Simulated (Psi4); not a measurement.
# H2CO (SMILES C=O) at MP2/cc-pVQZ (density fitting, density fitting for correlation, sweep point 3)

Aim: the vertical electron affinity of H2CO at MP2/cc-pVQZ (density fitting, density fitting for correlation, sweep point 3), from 2 runs. The job is set up through a Python script.

The results are computed with Psi4 1.11.

### Step 1. Starting point

H2CO: 4 atoms, total charge 0, spin state singlet. As SMILES, `C=O`. The shape is that of a PBE0-D4/def2-TZVP optimisation.

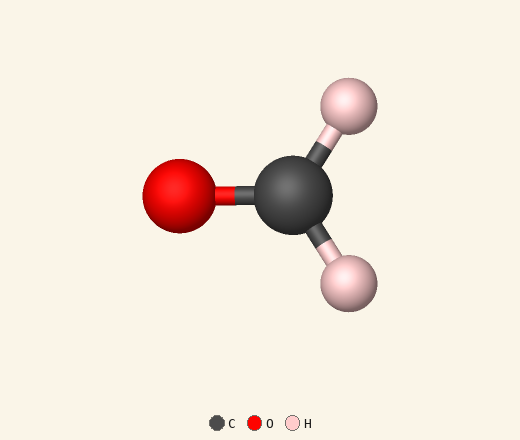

The structure, seen from a chosen angle (carbon dark grey, oxygen red, hydrogen pink).

### Step 2. A single-point energy at MP2/cc-pVQZ (density fitting, density fitting for correlation, sweep point 3)

job.py reads:

```python
import psi4

psi4.set_memory('1600 MB')
psi4.set_num_threads(1)
psi4.core.set_output_file('ch2o.out', False)

molecule = psi4.geometry("""
0 1
C     -0.002800    -0.002200    -0.003300
O      0.692000     0.544400     0.801300
H     -0.544800     0.559700    -0.790500
H     -0.144300    -1.101900    -0.007500
symmetry c1
""")

psi4.set_options(dict(puream=True, scf_type='df', num_frozen_docc=2))

e, wfn = psi4.energy('mp2/cc-pVQZ', molecule=molecule, return_wfn=True)
print(f'mp2/cc-pVQZ energy: {e:.10f} Eh')
for k, v in sorted(psi4.core.scalar_variables().items()):
    print(f'{k:45s} {v:18.10f}')
```

Command:

```sh
$ python job.py
```

ch2o.out:

```text
[...]
  Running in c1 symmetry.
[...]
  Nuclear repulsion =   31.458073186441517
[...]
  Multiplicity = 1
[...]
  Nalpha       = 8
  Nbeta        = 8
[...]
    Number of basis functions: 170
[...]
   @DF-RHF iter   1:  -113.85952855584864   -7.03029e-01   2.26612e-03 DIIS/ADIIS
[...]
   @DF-RHF iter  10:  -113.92131672535484   -2.58069e-11   6.31605e-09 DIIS
[...]
    Orbital Energies [Eh]
    ---------------------
    Doubly Occupied:
       1A    -20.574660     2A    -11.339775     3A     -1.412237
       4A     -0.866702     5A     -0.694684     6A     -0.654836
       7A     -0.541449     8A     -0.441188
[...]
  @DF-RHF Final Energy:  -113.92131672535484
   => Energetics <=
    Nuclear Repulsion Energy =             31.4580731864415171
    One-Electron Energy =                -217.7077186086089853
    Two-Electron Energy =                  72.3283286968126333
    Total Energy =                       -113.9213167253548420
[...]
 Multipole Moments:
 ------------------------------------------------------------------------------------
     Multipole            Electronic (a.u.)      Nuclear  (a.u.)        Total (a.u.)
 ------------------------------------------------------------------------------------
 L = 1.  Multiply by 2.5417464519 to convert [e a0] to [Debye]
 Dipole X            :          0.6576683           -1.2903665           -0.6326982
 Dipole Y            :          0.5175117           -1.0152113           -0.4976996
 Dipole Z            :          0.7615100           -1.4941846           -0.7326747
 Magnitude           :                                                    1.0884962
[...]
```

The script printed:

```text
mp2/cc-pVQZ energy: -114.3443501525 Eh
CURRENT CORRELATION ENERGY                         -0.4230334271
CURRENT ENERGY                                   -114.3443501525
CURRENT REFERENCE ENERGY                         -113.9213167254
CUSTOM SCS-MP2 CORRELATION ENERGY                  -0.4223548748
CUSTOM SCS-MP2 TOTAL ENERGY                      -114.3436716001
DD SOLVATION ENERGY                                 0.0000000000
HF KINETIC ENERGY                                 113.7853069588
HF POTENTIAL ENERGY                              -227.7066236841
HF TOTAL ENERGY                                  -113.9213167254
HF VIRIAL RATIO                                     2.0011953192
MP2 CORRELATION ENERGY                             -0.4230334271
MP2 DOUBLES ENERGY                                 -0.4230334271
MP2 OPPOSITE-SPIN CORRELATION ENERGY               -0.3246273835
MP2 SAME-SPIN CORRELATION ENERGY                   -0.0984060436
MP2 SINGLES ENERGY                                 -0.0000000000
MP2 TOTAL ENERGY                                 -114.3443501525
NUCLEAR REPULSION ENERGY                           31.4580731864
ONE-ELECTRON ENERGY                              -217.7077186086
PCM POLARIZATION ENERGY                             0.0000000000
PE ENERGY                                           0.0000000000
SCF ITERATION ENERGY                             -113.9213167254
SCF ITERATIONS                                     10.0000000000
SCF TOTAL ENERGY                                 -113.9213167254
SCS-MP2 CORRELATION ENERGY                         -0.4223548748
SCS-MP2 TOTAL ENERGY                             -114.3436716001
TWO-ELECTRON ENERGY                                72.3283286968
```

Run time: 2.8 s. Hardware: 1 thread of Intel Xeon Platinum 8375C at 2.90GHz (Ice Lake), shared host; peak memory 0.31 GiB.

### Step 3. The doublet anion, same level

job.py reads:

```python
import psi4

psi4.set_memory(1600000000)
psi4.set_num_threads(1)
psi4.set_output_file('output.dat', False)

m = psi4.geometry("""
-1 2
C     -0.002800    -0.002200    -0.003300
O      0.692000     0.544400     0.801300
H     -0.544800     0.559700    -0.790500
H     -0.144300    -1.101900    -0.007500
symmetry c1
""")

psi4.set_options(dict(basis='cc-pVQZ', reference='uhf', puream=True, scf_type='df', num_frozen_docc=2, maxiter=150))

E, wfn = psi4.energy("mp2", molecule=m, return_wfn=True)
print('E =', round(E, 9))
```

Command:

```sh
$ python job.py
```

output.dat:

```text
[...]
  Running in c1 symmetry.
[...]
  Nuclear repulsion =   31.458073186441517
[...]
  Multiplicity = 2
[...]
  Nalpha       = 9
  Nbeta        = 8
[...]
    Number of basis functions: 170
[...]
   @DF-UHF iter   1:  -113.70705128886246   -5.50552e-01   3.20897e-03 DIIS/ADIIS
[...]
   @DF-UHF iter  14:  -113.84679464614430   -5.46834e-11   6.71241e-09 DIIS
[...]
   @S^2 Observed:                7.655529376E-01
[...]
    Orbital Energies [Eh]
    ---------------------
    Alpha Occupied:
       1A    -20.229424     2A    -10.986159     3A     -1.102446
       4A     -0.577300     5A     -0.375511     6A     -0.341450
       7A     -0.324023     8A     -0.128223     9A      0.028427
    Alpha Virtual:
      10A      0.319449    11A      0.374169    12A      0.438594
      13A      0.555435    14A      0.565695    15A      0.573446
      16A      0.707800    17A      0.716353    18A      0.798101
      19A      0.802756    20A      0.875856    21A      0.885576
      22A      0.917962    23A      0.992752    24A      1.011832
      25A      1.065120    26A      1.133586    27A      1.158919
[...]
  @DF-UHF Final Energy:  -113.84679464614430
   => Energetics <=
    Nuclear Repulsion Energy =             31.4580731864415171
    One-Electron Energy =                -222.8401028998671336
    Two-Electron Energy =                  77.5352350672813202
    Total Energy =                       -113.8467946461443034
  UHF NO Occupations:
  HONO-2 :    7  A 1.9978088
  HONO-1 :    8  A 1.9956288
[...]
 Multipole Moments:
 ------------------------------------------------------------------------------------
     Multipole            Electronic (a.u.)      Nuclear  (a.u.)        Total (a.u.)
 ------------------------------------------------------------------------------------
 L = 1.  Multiply by 2.5417464519 to convert [e a0] to [Debye]
 Dipole X            :          1.2150477           -1.2903665           -0.0753188
 Dipole Y            :          0.9560733           -1.0152113           -0.0591380
 Dipole Z            :          1.4069710           -1.4941846           -0.0872136
 Magnitude           :                                                    0.1295239
[...]
```

On the terminal:

```text
E = -114.284322105
```

Run time: 3.6 s. Hardware: 1 thread of Intel Xeon Platinum 8375C at 2.90GHz (Ice Lake), shared host; peak memory 0.31 GiB.

### Step 4. Summary of results

Level: MP2/cc-pVQZ (density fitting, density fitting for correlation, sweep point 3), 2 core orbitals frozen.

```
                                                                 quantity          value
                                               singlet H2CO: total energy  -114.34435 Eh
                        singlet H2CO: HOMO energy (Hartree–Fock orbitals)      -12.01 eV
                        singlet H2CO: LUMO energy (Hartree–Fock orbitals)        3.04 eV
                      singlet H2CO: HOMO–LUMO gap (Hartree–Fock orbitals)       15.04 eV
                singlet H2CO: correlation energy (2 core orbitals frozen)     -423.0 mEh
                                              doublet anion: total energy  -114.28432 Eh
doublet anion: HOMO energy (Hartree–Fock orbitals) (highest over α and β)        0.77 eV
 doublet anion: LUMO energy (Hartree–Fock orbitals) (lowest over α and β)        8.69 eV
               doublet anion: correlation energy (2 core orbitals frozen)     -437.5 mEh
                         doublet anion: ⟨S²⟩ of the reference determinant          0.766
                        vertical electron affinity (to the doublet anion)      -1.633 eV
```

**Reading.** The anion lies 1.63 eV (158 kJ/mol) above the neutral: the electron isn't bound at this level, and such a value depends on the basis. Without diffuse functions anions come out too high. The HOMO (doublet anion) lies at positive energy, 0.77 eV: the electron is unbound at this level or held by a compact basis; values depend on the basis.
